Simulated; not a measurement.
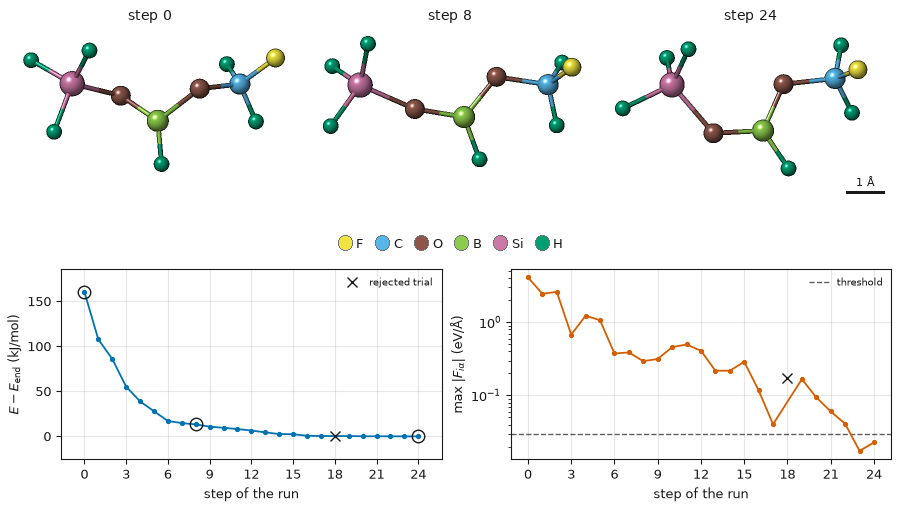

Frames of a relaxation of CH$_{6}$BFO$_{2}$Si (coarse preliminary run), marked on the history of the run. A ball-and-stick model, seen face on.

The start comes from a force field.

Method: RKS PBE-D4/def2-SVP.

Input file:
```yaml
crystal:
  periodic: [false, false, false]
  atoms:
    - {symbol: F, position_ang: [-3.007100, -0.025900, 1.391900]}
    - {symbol: C, position_ang: [-1.684500, -0.091700, 1.463200]}
    - {symbol: O, position_ang: [-1.213300, -0.464700, 0.189500]}
    - {symbol: B, position_ang: [0.359400, -0.573100, 0.291000]}
    - {symbol: O, position_ang: [1.136000, 0.571800, 0.015500]}
    - {symbol: Si, position_ang: [1.504600, 0.529600, -1.646700]}
    - {symbol: H, position_ang: [-1.422500, -0.853700, 2.243500]}
    - {symbol: H, position_ang: [-1.244700, 0.921600, 1.771400]}
    - {symbol: H, position_ang: [0.778900, -1.597000, 0.648600]}
    - {symbol: H, position_ang: [2.225500, -0.730700, -1.936700]}
    - {symbol: H, position_ang: [0.259700, 0.596900, -2.421400]}
    - {symbol: H, position_ang: [2.384900, 1.661900, -1.975700]}
basis:
  gaussian: {orbitals: def2-SVP}
hamiltonian: {xc: pbe, dispersion: d4}
relax: {f_tol: 0.03, max_steps: 200}
```

Run as
```bash
dft run in.yaml --threads 4 --pin off --events-out ev --progress --plain --max-ram 10444MiB
```

**What happens along the run?**

The largest move after the best rigid fit is that of O5, 1.50 Å. By element the largest moves are O 1.50 Å, H 1.04 Å, F 0.68 Å, B 0.30 Å, C 0.29 Å, Si 0.19 Å. Among the contacts that change: O3–B4 1.580 → 1.381 Å, B4–H9 1.163 → 1.217 Å, B4–O5 1.411 → 1.358 Å, F1–C2 1.326 → 1.373 Å. Among the angles between lasting bonds that change: B4–O5–Si6 106.8° → 127.7°, C2–O3–B4 107.0° → 121.0°, O3–B4–H9 116.1° → 121.1°. Among other motions, groups turn about O5–Si6 by about 120°, O3–B4 by about 95°, C2–O3 by about 90°. Over 23 accepted moves (24 points after the start) the energy falls by 160.5 kJ/mol. Largest force component: 4.1 eV/Å at the start, 0.023 eV/Å at the end. The line search rejected the trial step at point 18 of the run, counted from 0. From step 0 to 8: O3 moves most (0.98 Å), energy −147.2 kJ/mol. From step 8 to 24: H12 moves most (0.96 Å), energy −13.3 kJ/mol.

A run of the calculation behind this (12 atoms in its input) took 38 s of wall time on 4 threads of Arm Neoverse V1. The host was shared, so the time is rough. The program was a development build.
